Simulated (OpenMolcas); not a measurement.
# BAsH4 (SMILES B[AsH2]) at 6 levels

We compute a comparison of 6 runs (HF/STO-3G, B3LYP/3-21G, PBE0/def2-SVP, RI-MP2/cc-pV(D+d)Z, RI-MP2/6-311G, CCSD(T)/6-31G**) of BAsH4. 

The calculation is run with OpenMolcas 26.06.

3 further runs of the same task are left out: 1 that didn't finish, 2 set aside as unsound or not needed.

**1. The structure to begin with**

The species is BAsH4 (6 atoms), meant as a singlet with charge 0. SMILES: `B[AsH2]`. The shape comes from GFN2-xTB, which is rough for such elements, and wasn't checked as a minimum.

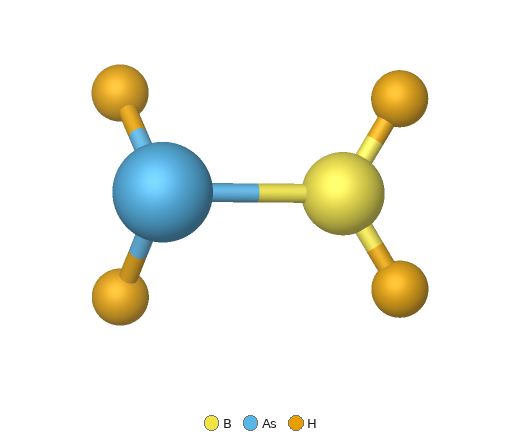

The structure, seen from a chosen angle (boron yellow, arsenic blue, hydrogen amber).

**2. Energy and forces at HF/STO-3G (run 1)**

File run.inp:

```
* AsBH4 Hartree-Fock

&gateway
  baslib=$CurrDir
  coord
  6
  angstrom
  B       -0.031970      -0.884410       0.174880
  As       0.579370       0.991700       0.253910
  H       -0.797110      -1.301140       0.959340
  H        0.457050      -1.647340      -0.567880
  H        0.571590       1.235290      -1.225060
  H       -0.778940       1.605910       0.404800
  basis=STO-3G
  group=NoSym

&seward

&scf
  thresholds=1e-10 1e-07 1e-07 1e-05
  prorbitals=1 2

&alaska
```

The basis set STO-3G is read from a file made from the Basis Set Exchange's data (not shown).

On the command line:

```
$ export MOLCAS_MEM=1860
$ pymolcas run.inp > run.log
```

Output:

```text
--- Start Module: gateway ---
[...]
--- Stop Module: gateway /rc=_RC_ALL_IS_WELL_ ---
[...]
      Basis functions           27
[...]
--- Start Module: scf ---
[...]
       Convergence after  11 Iterations
[...]
::    Total SCF energy                              -2235.9628410885
[...]
      Total spin, S                                     0.0000000000
[...]
      Total electronic charge=   42.000000
      Total            charge=   -0.000000
[...]
      Dipole Moment (debye):
      Origin of the operator (angstrom)=    0.4725    0.7165    0.2281
                   X= -6.6579E-01               Y= -6.3050E-02               Z= -5.3676E-01           Total=  8.5753E-01
      Quadrupole Moment (debye*angstrom):
[...]
--- Stop Module: scf /rc=_RC_ALL_IS_WELL_ ---
--- Start Module: alaska ---
[...]
 *              Molecular gradients               *
 **************************************************
  Irreducible representation: a
 ------------------------------------------------------------------------------------------
                              X                       Y                       Z
 ------------------------------------------------------------------------------------------
  B1               -4.66540879773314E-03    6.55606465226199E-03   -5.95255156558783E-03
  AS2               3.01186166165994E-02   -9.34465360188419E-03    2.74351957849692E-02
  H3               -3.83560212360923E-03   -3.56442974000926E-03    7.09261970076858E-03
  H4                4.87500071023117E-03   -5.80645892474818E-03   -3.57131141926281E-03
  H5               -6.38822318335658E-03    4.20963037364941E-03   -2.08843753495787E-02
  H6               -2.01043832221348E-02    7.94984724076997E-03   -4.11957715129840E-03
 ------------------------------------------------------------------------------------------
--- Stop Module: alaska /rc=_RC_ALL_IS_WELL_ ---
[...]
```

Run time: 1.6 s. Hardware: 1 thread of Arm Neoverse V2, shared host; peak memory 0.37 GiB.

**3. Energy and forces at B3LYP/3-21G (run 2)**

File mol.xyz:

```xyz
6

B     -0.031970    -0.884410     0.174880
As     0.579370     0.991700     0.253910
H     -0.797110    -1.301140     0.959340
H      0.457050    -1.647340    -0.567880
H      0.571590     1.235290    -1.225060
H     -0.778940     1.605910     0.404800
```

File job.input:

```
&GATEWAY
BasLib = $CurrDir
Coord = mol.xyz
Basis = 3-21G
Group = NoSym
&SEWARD
GridInput
Grid=UltraFine
End of Grid
&SCF
KSDFT = B3LYP
Thresholds = 1e-10 1e-07 1e-07 1e-05
PrOrbitals = 1
&ALASKA
```

The basis set 3-21G is read from a file made from the Basis Set Exchange's data (not shown).

On the command line:

```
$ export MOLCAS_MEM=1860
$ pymolcas job.input > job.log
```

Output:

```text
--- Start Module: gateway ---
[...]
--- Stop Module: gateway /rc=_RC_ALL_IS_WELL_ ---
[...]
      Basis functions           39
[...]
--- Start Module: scf ---
[...]
       Convergence after  11 Iterations
[...]
::    Total KS-DFT energy                           -2252.2150986208
[...]
      Total spin, S                                     0.0000000000
[...]
      Total electronic charge=   42.000000
      Total            charge=   -0.000000
[...]
      Dipole Moment (debye):
      Origin of the operator (angstrom)=    0.4725    0.7165    0.2281
                   X= -4.0532E-01               Y=  1.9579E-01               Z= -3.7906E-01           Total=  5.8847E-01
      Quadrupole Moment (debye*angstrom):
[...]
--- Stop Module: scf /rc=_RC_ALL_IS_WELL_ ---
[...]
--- Start Module: alaska ---
[...]
 *              Molecular gradients               *
 **************************************************
  Irreducible representation: a
 ------------------------------------------------------------------------------------------
                              X                       Y                       Z
 ------------------------------------------------------------------------------------------
  B1               -2.60892958444892E-04    4.08555463022076E-03   -1.59594377744143E-03
  AS2              -3.99327861352283E-03    1.85632528699742E-04   -3.07346639665074E-03
  H3                7.02719698492293E-03    6.87650403408790E-04   -8.15866978059576E-03
  H4               -6.28890681545635E-03    4.50980660576361E-03    7.98636753718762E-03
  H5               -6.95130402157496E-03   -2.33672151593423E-03    1.28495221442950E-02
  H6                1.04671854240754E-02   -7.13192265216867E-03   -8.00780972679280E-03
 ------------------------------------------------------------------------------------------
--- Stop Module: alaska /rc=_RC_ALL_IS_WELL_ ---
[...]
```

Wall time 7.2 s (1 thread of Arm Neoverse V2, shared host); peak memory 0.37 GiB.

Runs 3 to 5 aren't shown in full; the table further down has their settings and results.

**4. A single-point energy at CCSD(T)/6-31G(d,p) (Cartesian functions) (run 6)**

File struct.xyz:

```xyz
6

B     -0.031970    -0.884410     0.174880
As     0.579370     0.991700     0.253910
H     -0.797110    -1.301140     0.959340
H      0.457050    -1.647340    -0.567880
H      0.571590     1.235290    -1.225060
H     -0.778940     1.605910     0.404800
```

File run.inp:

```
* AsBH4 CCSD(T)

&GATEWAY
  Coord
  struct.xyz
  Basis
  6-31G**
  Group
  NoSym

&SEWARD

&SCF
  Iterations
  66
  Core
  PrOrbitals
  1 1

&RASSCF
  FileOrb
  $Project.ScfOrb
  Spin
  1
  Nactel
  0 0 0
  Inactive
  21
  Ras2
  0
  OutOrbitals
  Canonical
  OrbListing
  Few

&MOTRA
  JobIph
  Frozen
  10

&CCSDT
  CCT
  Triples
  2
  Iterations
  50
```

On the command line:

```
$ export MOLCAS_MEM=1860
$ pymolcas run.inp > run.log
```

Output:

```text
--- Start Module: gateway ---
[...]
--- Stop Module: gateway /rc=_RC_ALL_IS_WELL_ ---
[...]
      Basis functions           70
[...]
       Convergence after  15 Iterations
[...]
::    Total SCF energy                              -2260.8877725900
[...]
      Total spin, S                                     0.0000000000
[...]
      Number of active orbitals                  0
[...]
      Spin quantum number                      0.0
[...]
      Active orbitals                            0
[...]
      Number of CSFs                             1
[...]
      Number of root(s) required                 1
[...]
      Convergence after  4 iterations
[...]
      Natural orbitals and occupation numbers for root  1
      ************************************************************************************************************************
      *                                                    Final results                                                     *
      ************************************************************************************************************************
[...]
::    RASSCF root number  1 Total energy:  -2260.88777259
[...]
      Total electronic charge=   42.000000
      Total            charge=   -0.000000
[...]
      Dipole Moment (debye):
      Origin of the operator (angstrom)=    0.4725    0.7165    0.2281
                   X= -5.7363E-01               Y= -4.0680E-01               Z= -3.8208E-01           Total=  8.0033E-01
      Quadrupole Moment (debye*angstrom):
[...]
--- Start Module: motra ---
[...]
      *** WARNING: Default frozen orbitals is overwritten by user input.
      *** Default values:  16
[...]
--- Stop Module: motra /rc=_RC_ALL_IS_WELL_ ---
--- Start Module: ccsdt ---
[...]
      Convergence after                    24  Iterations
      Total energy (diff) :   -2261.27061455      -0.00000008
[...]
 METHOD                       : CCSD+T(CCSD)+<T3(1)WT1> = CCSD(T)
[...]
       CCSD     =     -2261.2706145475258
[...]
--- Stop Module: ccsdt /rc=_RC_ALL_IS_WELL_ ---
[...]
```

It took 21 s on 1 thread of Arm Neoverse V2, shared host; peak memory 0.41 GiB.

**5. Overview of the runs**

```tsv
run	level	integration grid	integral approximation	energy (Eh)	dipole moment (D) of the reference	HOMO energy (eV)	LUMO energy (eV)	wall time
1	HF/STO-3G	–	none	-2235.962841	0.86	-7.59	6.30	1.6 s
2	B3LYP/3-21G	UltraFine	none	-2252.215099	0.59	-7.20	-1.93	7.2 s
3	PBE0/def2-SVP	UltraFine	none	-2262.479147	0.48	-7.57	-1.88	13 s
4	RI-MP2/cc-pV(D+d)Z (Cholesky decomposition)	–	CD low	-2261.367502	0.64	-9.89	1.76	2.4 s
5	RI-MP2/6-311G (RICD fitting)	–	RICD	-2261.365827	0.85	-9.91	1.68	2 s
6	CCSD(T)/6-31G** (Cartesian functions)	–	none	-2261.278962	0.80	-9.85	2.14	21 s
```

**6. Summary of results**

| quantity | value |
| --- | --- |
| run 6: total energy | -2261.27896 Eh |
| run 6: dipole moment (mean-field density) | 0.80 D |
| run 6: HOMO energy (Hartree–Fock orbitals) | -9.85 eV |
| run 6: LUMO energy (Hartree–Fock orbitals) | 2.14 eV |
| run 6: HOMO–LUMO gap (Hartree–Fock orbitals) | 11.99 eV |
| run 6: correlation energy (10 core orbitals frozen) | -391.2 mEh |
| run 6: (T) correction | -8.35 mEh |

What this shows: Over runs 1, 2, 3 the dipole moment (its size) runs from 0.48 D (PBE0/def2-SVP) to 0.86 D (HF/STO-3G). The two ends differ in method and basis. Over runs 1, 2, 3 the HOMO–LUMO gap runs from 5.26 eV (B3LYP/3-21G) to 13.89 eV (HF/STO-3G). Totals of different functionals can't be ranked against each other. In run 1 the basis is minimal, so the values are rough. All runs together took 48 s, the longest 21 s.
